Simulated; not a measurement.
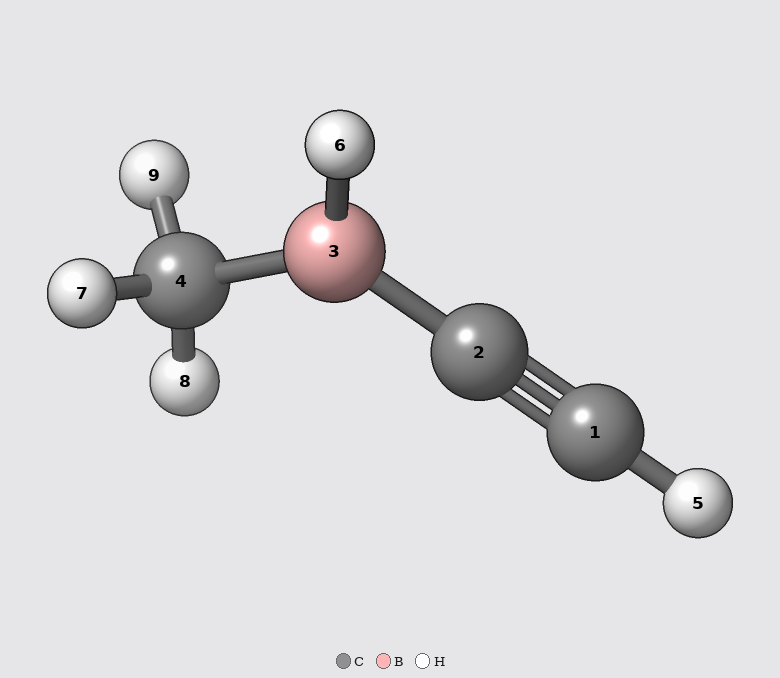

The atoms are numbered. Computed geometry: PBE0-D4/def2-TZVP optimisation. No frequency run is at hand to confirm it as a minimum.

Estimate the angles C2–C1–H5, C1–C2–B3, C2–B3–C4, C2–B3–H6, C4–B3–H6, B3–C4–H7, B3–C4–H8, B3–C4–H9.

| angle | degrees |
| --- | --- |
| C2–C1–H5 | 179.8 |
| C1–C2–B3 | 180.0 |
| C2–B3–C4 | 122.9 |
| C2–B3–H6 | 117.5 |
| C4–B3–H6 | 119.6 |
| B3–C4–H7 | 109.6 |
| B3–C4–H8 | 115.3 |
| B3–C4–H9 | 108.9 |

Time and hardware: the calculation behind this (9 atoms in its input) took 9 s of wall time on 4 threads (processor not recorded). The program was a development build.
